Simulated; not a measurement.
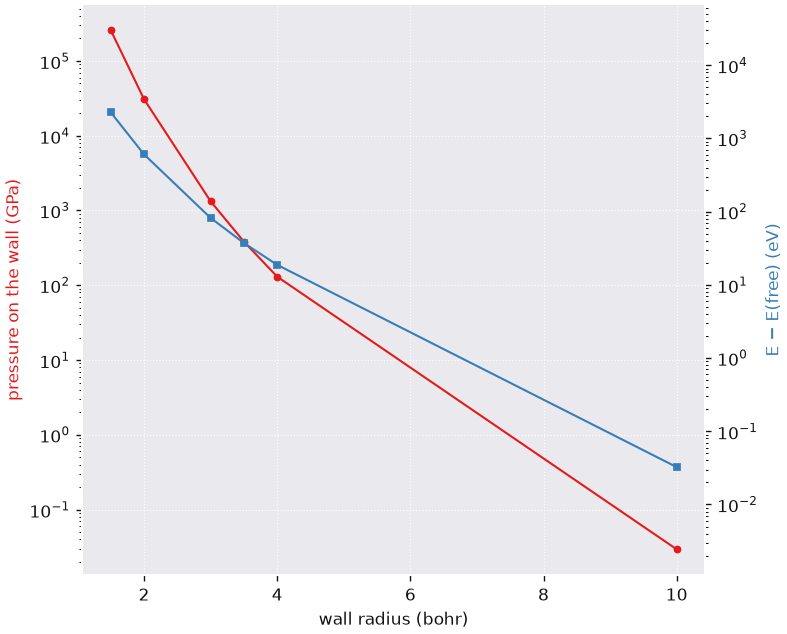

System: atomic nobelium (No), configuration [Rn] 5f14 7s2. It is put inside a hard spherical wall of varying radius. Method: scalar-relativistic Kohn-Sham, LDA (Slater exchange, VWN5 correlation), spin-polarised, spherical densities, finite nucleus; computed with the in-house radial solver. The plot shows the pressure on the wall (left axis) and the energy above the free species (right axis).

Question: How do pressure and energy grow as the wall closes in?

Answer: The pressure grows from 0.029 GPa at 10 bohr through 380 GPa at 3.5 bohr to 260000 GPa at 1.5 bohr, and the energy above the free species from 0.0324 eV through 37.3 eV to 2267 eV. The pressure is −dE/dV with V = 4πR³/3.

Run times: 8 timed runs behind this took 0.38 to 0.52 s of wall time each (median 0.41 s), on one thread (processor not recorded).
